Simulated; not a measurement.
Run report: C$_{2}$H$_{5}$ClNOP, molecular dynamics (part 1 of 4)

C$_{2}$H$_{5}$ClNOP, computed with RKS PBE-D4/def2-SVP.

It belongs to a series of runs on one base structure; here: dynamics from the highest image of the converged band. Figures and captions count atoms from 1; the log counts them from 0 in places.

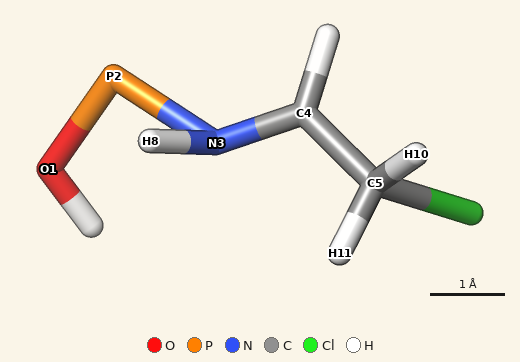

**Figure 1.** The structure as given in the input (stick view, seen at a tilt; atoms are numbered from 1 in the order of the input).

Summary:

| quantity | value |
| --- | --- |
| outcome | finished |
| mean temperature over the second half | 769 K |
| trajectory | 200 steps, 100 fs |
| ensemble | nve |
| temperature in the input | 100.0 K |
| time step | 0.5 fs |
| potential energy (last step) | −27475.4574 eV |
| mean-field energy (last step) | −27475.1994 eV |
| largest force (length of the vector) (last step) | 3.736 eV/Å |
| hardware | 2 threads of Intel Xeon (Sapphire Rapids), 16 GiB of memory available, shared host |
| wall time | 6.1 min (CPU time 12 min) |
| peak memory | 0.27 GiB |

Notes:

So short a trajectory is not equilibrated.

Input file:
```yaml
crystal:
  periodic: [false, false, false]
  atoms:
    - { symbol: O, position_ang: [1.344664, -2.905591, -0.053921] }
    - { symbol: P, position_ang: [0.361565, -2.120423, 1.045921] }
    - { symbol: "N", position_ang: [0.226425, -0.569718, 0.218291] }
    - { symbol: C, position_ang: [-0.619984, 0.438165, 0.404569] }
    - { symbol: C, position_ang: [-0.455357, 1.692214, -0.356276] }
    - { symbol: Cl, position_ang: [-1.723836, 1.831444, -1.707996] }
    - { symbol: H, position_ang: [1.304472, -2.460675, -0.926708] }
    - { symbol: H, position_ang: [1.204833, -0.645759, 0.911664] }
    - { symbol: H, position_ang: [-1.49244, 0.347056, 1.083939] }
    - { symbol: H, position_ang: [-0.615514, 2.600197, 0.256227] }
    - { symbol: H, position_ang: [0.530472, 1.735891, -0.85501] }
basis:
  gaussian: { orbitals: def2-SVP }
hamiltonian:
  xc: pbe
  dispersion: d4
md:
  timestep: 0.5
  n_steps: 200
  ensemble: nve
  temperature: 100.0
  initial_velocities: maxwell_boltzmann
  seed: 8730
```

Command:
```bash
dft run input.yaml --threads 2 --pin off --max-ram 3072MiB --backend cpu --events-out ev --progress --plain --runs-dir out
```

What the program printed:
```
Engine: dft, x86_64-unknown-linux-gnu
Functional definition: PBE
  parameter kappa = 0.804
  parameter beta = 0.06672455060314922
  exchange = pbe_x(kappa = kappa, mu = beta*pi^2/3)
  correlation = pbe_c(beta = beta)
1323 factors; their error is unknown
mean field evaluation 1: about -27455.2909 eV, gradient 8.8e1 eV
mean field evaluation 2: about -27312.3057 eV, gradient 2.3e2 eV
mean field evaluation 4: about -27463.6024 eV, gradient 6.2e1 eV
mean field evaluation 8: about -27474.4522 eV, gradient 4.6e-1 eV
mean field evaluation 16: about -27474.3902 eV, gradient 3.0e-3 eV
mean field -27474.39017674 eV, -1009.6652161847 hartree, gradient 6.1e-5 eV, S^2 0.000000; 0 other end points of the search recorded, 0 dependent functions left out
the calculation of the forces begins
reference -27474.39020998 eV, -1009.6652174062 hartree; 32, 32 occupied and 85, 85 virtual orbitals, 1323 factors
md step     0: t =     0.00 fs  T =   100.0 K  F+E_penalty+E_count = -27474.64518326 eV  E_kin = 0.116334 eV  conserved = -27474.52884926 eV  (32 SCF iters)
these checks for a lower state are left out or cut short: starts, cluster_reference, orbital_swaps, neighbouring_geometries, increment
1323 factors; their error is unknown
mean field -27474.38822398 eV, -1009.6651444221 hartree, gradient 1.1e-5 eV, S^2 0.000000; 0 other end points of the search recorded, 0 dependent functions left out
the calculation of the forces begins
reference -27474.38825723 eV, -1009.6651456438 hartree; 32, 32 occupied and 85, 85 virtual orbitals, 1323 factors
md step     1: t =     0.50 fs  T =    98.3 K  F+E_penalty+E_count = -27474.64321052 eV  E_kin = 0.114385 eV  conserved = -27474.52882584 eV  (34 SCF iters)
[... from here on the SCF iterations and repeated set-up lines of each step are left out, up to the last step ...]
md step     2: t =     1.00 fs  T =    93.7 K  F+E_penalty+E_count = -27474.63783011 eV  E_kin = 0.109059 eV  conserved = -27474.52877109 eV  (34 SCF iters)
md step     3: t =     1.50 fs  T =    87.0 K  F+E_penalty+E_count = -27474.62988625 eV  E_kin = 0.101186 eV  conserved = -27474.52869976 eV  (34 SCF iters)
md step     4: t =     2.00 fs  T =    79.0 K  F+E_penalty+E_count = -27474.62049183 eV  E_kin = 0.091863 eV  conserved = -27474.52862857 eV  (34 SCF iters)
md step     5: t =     2.50 fs  T =    70.7 K  F+E_penalty+E_count = -27474.61076546 eV  E_kin = 0.082194 eV  conserved = -27474.52857170 eV  (34 SCF iters)
md step     6: t =     3.00 fs  T =    62.8 K  F+E_penalty+E_count = -27474.60160227 eV  E_kin = 0.073064 eV  conserved = -27474.52853871 eV  (36 SCF iters)
md step     7: t =     3.50 fs  T =    55.9 K  F+E_penalty+E_count = -27474.59352219 eV  E_kin = 0.064990 eV  conserved = -27474.52853262 eV  (35 SCF iters)
md step     8: t =     4.00 fs  T =    49.9 K  F+E_penalty+E_count = -27474.58662161 eV  E_kin = 0.058072 eV  conserved = -27474.52854975 eV  (35 SCF iters)
md step     9: t =     4.50 fs  T =    44.7 K  F+E_penalty+E_count = -27474.58063321 eV  E_kin = 0.052053 eV  conserved = -27474.52858041 eV  (36 SCF iters)
md step    10: t =     5.00 fs  T =    39.9 K  F+E_penalty+E_count = -27474.57508155 eV  E_kin = 0.046471 eV  conserved = -27474.52861087 eV  (36 SCF iters)
md step    11: t =     5.50 fs  T =    35.1 K  F+E_penalty+E_count = -27474.56950166 eV  E_kin = 0.040875 eV  conserved = -27474.52862638 eV  (36 SCF iters)
md step    12: t =     6.00 fs  T =    30.1 K  F+E_penalty+E_count = -27474.56366865 eV  E_kin = 0.035053 eV  conserved = -27474.52861611 eV  (36 SCF iters)
md step    13: t =     6.50 fs  T =    25.1 K  F+E_penalty+E_count = -27474.55776648 eV  E_kin = 0.029189 eV  conserved = -27474.52857707 eV  (36 SCF iters)
md step    14: t =     7.00 fs  T =    20.6 K  F+E_penalty+E_count = -27474.55242631 eV  E_kin = 0.023909 eV  conserved = -27474.52851765 eV  (37 SCF iters)
md step    15: t =     7.50 fs  T =    17.3 K  F+E_penalty+E_count = -27474.54859018 eV  E_kin = 0.020134 eV  conserved = -27474.52845658 eV  (37 SCF iters)
md step    16: t =     8.00 fs  T =    16.2 K  F+E_penalty+E_count = -27474.54721932 eV  E_kin = 0.018803 eV  conserved = -27474.52841591 eV  (37 SCF iters)
md step    17: t =     8.50 fs  T =    17.7 K  F+E_penalty+E_count = -27474.54894755 eV  E_kin = 0.020535 eV  conserved = -27474.52841292 eV  (25 SCF iters)
md step    18: t =     9.00 fs  T =    21.8 K  F+E_penalty+E_count = -27474.55381914 eV  E_kin = 0.025368 eV  conserved = -27474.52845116 eV  (35 SCF iters)
md step    19: t =     9.50 fs  T =    28.1 K  F+E_penalty+E_count = -27474.56123490 eV  E_kin = 0.032716 eV  conserved = -27474.52851884 eV  (37 SCF iters)
md step    20: t =    10.00 fs  T =    35.7 K  F+E_penalty+E_count = -27474.57013307 eV  E_kin = 0.041539 eV  conserved = -27474.52859423 eV  (35 SCF iters)
md step    21: t =    10.50 fs  T =    43.6 K  F+E_penalty+E_count = -27474.57932423 eV  E_kin = 0.050669 eV  conserved = -27474.52865506 eV  (35 SCF iters)
md step    22: t =    11.00 fs  T =    50.8 K  F+E_penalty+E_count = -27474.58783880 eV  E_kin = 0.059152 eV  conserved = -27474.52868659 eV  (36 SCF iters)
md step    23: t =    11.50 fs  T =    57.1 K  F+E_penalty+E_count = -27474.59516178 eV  E_kin = 0.066477 eV  conserved = -27474.52868512 eV  (36 SCF iters)
md step    24: t =    12.00 fs  T =    62.4 K  F+E_penalty+E_count = -27474.60129669 eV  E_kin = 0.072640 eV  conserved = -27474.52865694 eV  (35 SCF iters)
md step    25: t =    12.50 fs  T =    67.1 K  F+E_penalty+E_count = -27474.60667316 eV  E_kin = 0.078059 eV  conserved = -27474.52861427 eV  (36 SCF iters)
md step    26: t =    13.00 fs  T =    71.7 K  F+E_penalty+E_count = -27474.61195722 eV  E_kin = 0.083386 eV  conserved = -27474.52857081 eV  (36 SCF iters)
md step    27: t =    13.50 fs  T =    76.8 K  F+E_penalty+E_count = -27474.61783400 eV  E_kin = 0.089296 eV  conserved = -27474.52853829 eV  (36 SCF iters)
md step    28: t =    14.00 fs  T =    82.8 K  F+E_penalty+E_count = -27474.62481999 eV  E_kin = 0.096296 eV  conserved = -27474.52852409 eV  (36 SCF iters)
md step    29: t =    14.50 fs  T =    89.9 K  F+E_penalty+E_count = -27474.63314280 eV  E_kin = 0.104612 eV  conserved = -27474.52853041 eV  (36 SCF iters)
md step    30: t =    15.00 fs  T =    98.1 K  F+E_penalty+E_count = -27474.64270692 eV  E_kin = 0.114153 eV  conserved = -27474.52855348 eV  (36 SCF iters)
md step    31: t =    15.50 fs  T =   107.1 K  F+E_penalty+E_count = -27474.65315189 eV  E_kin = 0.124567 eV  conserved = -27474.52858469 eV  (35 SCF iters)
md step    32: t =    16.00 fs  T =   116.4 K  F+E_penalty+E_count = -27474.66399270 eV  E_kin = 0.135381 eV  conserved = -27474.52861188 eV  (35 SCF iters)
md step    33: t =    16.50 fs  T =   125.7 K  F+E_penalty+E_count = -27474.67481813 eV  E_kin = 0.146197 eV  conserved = -27474.52862099 eV  (35 SCF iters)
md step    34: t =    17.00 fs  T =   134.9 K  F+E_penalty+E_count = -27474.68550698 eV  E_kin = 0.156905 eV  conserved = -27474.52860151 eV  (35 SCF iters)
md step    35: t =    17.50 fs  T =   144.3 K  F+E_penalty+E_count = -27474.69639471 eV  E_kin = 0.167845 eV  conserved = -27474.52854947 eV  (35 SCF iters)
md step    36: t =    18.00 fs  T =   154.6 K  F+E_penalty+E_count = -27474.70832838 eV  E_kin = 0.179857 eV  conserved = -27474.52847186 eV  (35 SCF iters)
md step    37: t =    18.50 fs  T =   166.9 K  F+E_penalty+E_count = -27474.72255907 eV  E_kin = 0.194174 eV  conserved = -27474.52838491 eV  (35 SCF iters)
md step    38: t =    19.00 fs  T =   182.4 K  F+E_penalty+E_count = -27474.74048626 eV  E_kin = 0.212177 eV  conserved = -27474.52830947 eV  (37 SCF iters)
md step    39: t =    19.50 fs  T =   202.1 K  F+E_penalty+E_count = -27474.76333337 eV  E_kin = 0.235070 eV  conserved = -27474.52826350 eV  (35 SCF iters)
md step    40: t =    20.00 fs  T =   226.6 K  F+E_penalty+E_count = -27474.79187826 eV  E_kin = 0.263625 eV  conserved = -27474.52825357 eV  (35 SCF iters)
md step    41: t =    20.50 fs  T =   256.2 K  F+E_penalty+E_count = -27474.82635277 eV  E_kin = 0.298080 eV  conserved = -27474.52827317 eV  (35 SCF iters)
md step    42: t =    21.00 fs  T =   290.7 K  F+E_penalty+E_count = -27474.86654136 eV  E_kin = 0.338234 eV  conserved = -27474.52830784 eV  (34 SCF iters)
md step    43: t =    21.50 fs  T =   329.8 K  F+E_penalty+E_count = -27474.91201233 eV  E_kin = 0.383670 eV  conserved = -27474.52834186 eV  (34 SCF iters)
md step    44: t =    22.00 fs  T =   373.1 K  F+E_penalty+E_count = -27474.96236496 eV  E_kin = 0.433998 eV  conserved = -27474.52836707 eV  (34 SCF iters, 3 dispersion substeps)
md step    45: t =    22.50 fs  T =   420.3 K  F+E_penalty+E_count = -27475.01737788 eV  E_kin = 0.488993 eV  conserved = -27474.52838445 eV  (34 SCF iters, 3 dispersion substeps)
md step    46: t =    23.00 fs  T =   471.6 K  F+E_penalty+E_count = -27475.07699835 eV  E_kin = 0.548593 eV  conserved = -27474.52840560 eV  (34 SCF iters, 3 dispersion substeps)
md step    47: t =    23.50 fs  T =   526.7 K  F+E_penalty+E_count = -27475.14118176 eV  E_kin = 0.612733 eV  conserved = -27474.52844830 eV  (34 SCF iters, 3 dispersion substeps)
md step    48: t =    24.00 fs  T =   585.5 K  F+E_penalty+E_count = -27475.20963516 eV  E_kin = 0.681103 eV  conserved = -27474.52853172 eV  (34 SCF iters, 3 dispersion substeps)
md step    49: t =    24.50 fs  T =   647.2 K  F+E_penalty+E_count = -27475.28153872 eV  E_kin = 0.752866 eV  conserved = -27474.52867232 eV  (34 SCF iters, 3 dispersion substeps)
md step    50: t =    25.00 fs  T =   710.4 K  F+E_penalty+E_count = -27475.35531721 eV  E_kin = 0.826440 eV  conserved = -27474.52887729 eV  (34 SCF iters, 3 dispersion substeps)
md step    51: t =    25.50 fs  T =   773.1 K  F+E_penalty+E_count = -27475.42854853 eV  E_kin = 0.899409 eV  conserved = -27474.52914001 eV  (34 SCF iters, 3 dispersion substeps)
md step    52: t =    26.00 fs  T =   832.6 K  F+E_penalty+E_count = -27475.49807647 eV  E_kin = 0.968638 eV  conserved = -27474.52943841 eV  (34 SCF iters, 3 dispersion substeps)
md step    53: t =    26.50 fs  T =   885.9 K  F+E_penalty+E_count = -27475.56034387 eV  E_kin = 1.030607 eV  conserved = -27474.52973644 eV  (34 SCF iters, 3 dispersion substeps)
md step    54: t =    27.00 fs  T =   930.0 K  F+E_penalty+E_count = -27475.61191140 eV  E_kin = 1.081920 eV  conserved = -27474.52999092 eV  (34 SCF iters, 3 dispersion substeps)
md step    55: t =    27.50 fs  T =   962.6 K  F+E_penalty+E_count = -27475.65005273 eV  E_kin = 1.119886 eV  conserved = -27474.53016630 eV  (35 SCF iters, 3 dispersion substeps)
md step    56: t =    28.00 fs  T =   982.5 K  F+E_penalty+E_count = -27475.67324517 eV  E_kin = 1.143006 eV  conserved = -27474.53023901 eV  (35 SCF iters, 3 dispersion substeps)
md step    57: t =    28.50 fs  T =   989.6 K  F+E_penalty+E_count = -27475.68147049 eV  E_kin = 1.151269 eV  conserved = -27474.53020147 eV  (35 SCF iters, 3 dispersion substeps)
md step    58: t =    29.00 fs  T =   985.2 K  F+E_penalty+E_count = -27475.67624390 eV  E_kin = 1.146169 eV  conserved = -27474.53007520 eV  (35 SCF iters, 3 dispersion substeps)
md step    59: t =    29.50 fs  T =   971.7 K  F+E_penalty+E_count = -27475.66027682 eV  E_kin = 1.130384 eV  conserved = -27474.52989312 eV  (35 SCF iters, 3 dispersion substeps)
md step    60: t =    30.00 fs  T =   951.8 K  F+E_penalty+E_count = -27475.63693654 eV  E_kin = 1.107240 eV  conserved = -27474.52969613 eV  (36 SCF iters, 3 dispersion substeps)
md step    61: t =    30.50 fs  T =   928.4 K  F+E_penalty+E_count = -27475.60960573 eV  E_kin = 1.080080 eV  conserved = -27474.52952529 eV  (34 SCF iters, 3 dispersion substeps)
md step    62: t =    31.00 fs  T =   904.0 K  F+E_penalty+E_count = -27475.58108681 eV  E_kin = 1.051687 eV  conserved = -27474.52939988 eV  (34 SCF iters, 3 dispersion substeps)
md step    63: t =    31.50 fs  T =   880.2 K  F+E_penalty+E_count = -27475.55328501 eV  E_kin = 1.023960 eV  conserved = -27474.52932468 eV  (35 SCF iters, 3 dispersion substeps)
md step    64: t =    32.00 fs  T =   857.7 K  F+E_penalty+E_count = -27475.52712854 eV  E_kin = 0.997830 eV  conserved = -27474.52929878 eV  (35 SCF iters, 3 dispersion substeps)
md step    65: t =    32.50 fs  T =   836.7 K  F+E_penalty+E_count = -27475.50262543 eV  E_kin = 0.973315 eV  conserved = -27474.52931042 eV  (35 SCF iters, 3 dispersion substeps)
md step    66: t =    33.00 fs  T =   816.4 K  F+E_penalty+E_count = -27475.47905455 eV  E_kin = 0.949710 eV  conserved = -27474.52934489 eV  (35 SCF iters, 3 dispersion substeps)
md step    67: t =    33.50 fs  T =   795.8 K  F+E_penalty+E_count = -27475.45520321 eV  E_kin = 0.925814 eV  conserved = -27474.52938951 eV  (35 SCF iters, 3 dispersion substeps)
md step    68: t =    34.00 fs  T =   773.8 K  F+E_penalty+E_count = -27475.42961502 eV  E_kin = 0.900193 eV  conserved = -27474.52942240 eV  (35 SCF iters, 3 dispersion substeps)
md step    69: t =    34.50 fs  T =   749.2 K  F+E_penalty+E_count = -27475.40095361 eV  E_kin = 0.871541 eV  conserved = -27474.52941306 eV  (35 SCF iters, 3 dispersion substeps)
md step    70: t =    35.00 fs  T =   721.3 K  F+E_penalty+E_count = -27475.36848792 eV  E_kin = 0.839155 eV  conserved = -27474.52933337 eV  (35 SCF iters, 3 dispersion substeps)
md step    71: t =    35.50 fs  T =   690.6 K  F+E_penalty+E_count = -27475.33254750 eV  E_kin = 0.803373 eV  conserved = -27474.52917434 eV  (35 SCF iters, 3 dispersion substeps)
md step    72: t =    36.00 fs  T =   658.2 K  F+E_penalty+E_count = -27475.29469575 eV  E_kin = 0.765732 eV  conserved = -27474.52896328 eV  (35 SCF iters, 3 dispersion substeps)
md step    73: t =    36.50 fs  T =   626.3 K  F+E_penalty+E_count = -27475.25736873 eV  E_kin = 0.728603 eV  conserved = -27474.52876583 eV  (35 SCF iters, 3 dispersion substeps)
md step    74: t =    37.00 fs  T =   596.8 K  F+E_penalty+E_count = -27475.22296384 eV  E_kin = 0.694308 eV  conserved = -27474.52865615 eV  (34 SCF iters, 3 dispersion substeps)
md step    75: t =    37.50 fs  T =   570.9 K  F+E_penalty+E_count = -27475.19279737 eV  E_kin = 0.664127 eV  conserved = -27474.52867044 eV  (34 SCF iters, 3 dispersion substeps)
md step    76: t =    38.00 fs  T =   548.3 K  F+E_penalty+E_count = -27475.16658495 eV  E_kin = 0.637806 eV  conserved = -27474.52877922 eV  (35 SCF iters, 3 dispersion substeps)
md step    77: t =    38.50 fs  T =   527.7 K  F+E_penalty+E_count = -27475.14283706 eV  E_kin = 0.613934 eV  conserved = -27474.52890329 eV  (35 SCF iters, 3 dispersion substeps)
md step    78: t =    39.00 fs  T =   508.0 K  F+E_penalty+E_count = -27475.11994846 eV  E_kin = 0.590985 eV  conserved = -27474.52896372 eV  (35 SCF iters, 3 dispersion substeps)
md step    79: t =    39.50 fs  T =   488.6 K  F+E_penalty+E_count = -27475.09729616 eV  E_kin = 0.568372 eV  conserved = -27474.52892449 eV  (35 SCF iters, 3 dispersion substeps)
md step    80: t =    40.00 fs  T =   470.1 K  F+E_penalty+E_count = -27475.07573502 eV  E_kin = 0.546933 eV  conserved = -27474.52880232 eV  (35 SCF iters, 3 dispersion substeps)
md step    81: t =    40.50 fs  T =   454.4 K  F+E_penalty+E_count = -27475.05732888 eV  E_kin = 0.528680 eV  conserved = -27474.52864903 eV  (37 SCF iters, 3 dispersion substeps)
md step    82: t =    41.00 fs  T =   443.6 K  F+E_penalty+E_count = -27475.04456526 eV  E_kin = 0.516042 eV  conserved = -27474.52852305 eV  (35 SCF iters, 3 dispersion substeps)
md step    83: t =    41.50 fs  T =   439.2 K  F+E_penalty+E_count = -27475.03946172 eV  E_kin = 0.510994 eV  conserved = -27474.52846739 eV  (35 SCF iters, 3 dispersion substeps)
md step    84: t =    42.00 fs  T =   442.2 K  F+E_penalty+E_count = -27475.04289984 eV  E_kin = 0.514401 eV  conserved = -27474.52849908 eV  (35 SCF iters, 3 dispersion substeps)
md step    85: t =    42.50 fs  T =   451.9 K  F+E_penalty+E_count = -27475.05435711 eV  E_kin = 0.525747 eV  conserved = -27474.52860997 eV  (35 SCF iters, 3 dispersion substeps)
md step    86: t =    43.00 fs  T =   467.0 K  F+E_penalty+E_count = -27475.07203945 eV  E_kin = 0.543267 eV  conserved = -27474.52877289 eV  (36 SCF iters, 3 dispersion substeps)
md step    87: t =    43.50 fs  T =   485.1 K  F+E_penalty+E_count = -27475.09331546 eV  E_kin = 0.564365 eV  conserved = -27474.52895060 eV  (35 SCF iters, 3 dispersion substeps)
md step    88: t =    44.00 fs  T =   503.9 K  F+E_penalty+E_count = -27475.11532306 eV  E_kin = 0.586222 eV  conserved = -27474.52910141 eV  (35 SCF iters, 3 dispersion substeps)
md step    89: t =    44.50 fs  T =   521.3 K  F+E_penalty+E_count = -27475.13565236 eV  E_kin = 0.606470 eV  conserved = -27474.52918233 eV  (35 SCF iters, 3 dispersion substeps)
md step    90: t =    45.00 fs  T =   536.3 K  F+E_penalty+E_count = -27475.15303514 eV  E_kin = 0.623880 eV  conserved = -27474.52915557 eV  (36 SCF iters, 3 dispersion substeps)
md step    91: t =    45.50 fs  T =   549.2 K  F+E_penalty+E_count = -27475.16792695 eV  E_kin = 0.638925 eV  conserved = -27474.52900244 eV  (36 SCF iters, 3 dispersion substeps)
md step    92: t =    46.00 fs  T =   562.2 K  F+E_penalty+E_count = -27475.18275854 eV  E_kin = 0.654014 eV  conserved = -27474.52874484 eV  (35 SCF iters, 3 dispersion substeps)
md step    93: t =    46.50 fs  T =   578.6 K  F+E_penalty+E_count = -27475.20154895 eV  E_kin = 0.673090 eV  conserved = -27474.52845931 eV  (35 SCF iters, 3 dispersion substeps)
md step    94: t =    47.00 fs  T =   602.1 K  F+E_penalty+E_count = -27475.22870839 eV  E_kin = 0.700447 eV  conserved = -27474.52826116 eV  (35 SCF iters, 3 dispersion substeps)
md step    95: t =    47.50 fs  T =   635.3 K  F+E_penalty+E_count = -27475.26730490 eV  E_kin = 0.739053 eV  conserved = -27474.52825189 eV  (35 SCF iters, 3 dispersion substeps)
md step    96: t =    48.00 fs  T =   678.3 K  F+E_penalty+E_count = -27475.31758796 eV  E_kin = 0.789129 eV  conserved = -27474.52845899 eV  (35 SCF iters, 3 dispersion substeps)
md step    97: t =    48.50 fs  T =   728.8 K  F+E_penalty+E_count = -27475.37663978 eV  E_kin = 0.847825 eV  conserved = -27474.52881489 eV  (35 SCF iters, 3 dispersion substeps)
md step    98: t =    49.00 fs  T =   782.4 K  F+E_penalty+E_count = -27475.43942173 eV  E_kin = 0.910225 eV  conserved = -27474.52919709 eV  (35 SCF iters, 3 dispersion substeps)
md step    99: t =    49.50 fs  T =   834.8 K  F+E_penalty+E_count = -27475.50062547 eV  E_kin = 0.971132 eV  conserved = -27474.52949306 eV  (35 SCF iters, 3 dispersion substeps)
md step   100: t =    50.00 fs  T =   882.6 K  F+E_penalty+E_count = -27475.55636329 eV  E_kin = 1.026718 eV  conserved = -27474.52964562 eV  (35 SCF iters, 3 dispersion substeps)
```
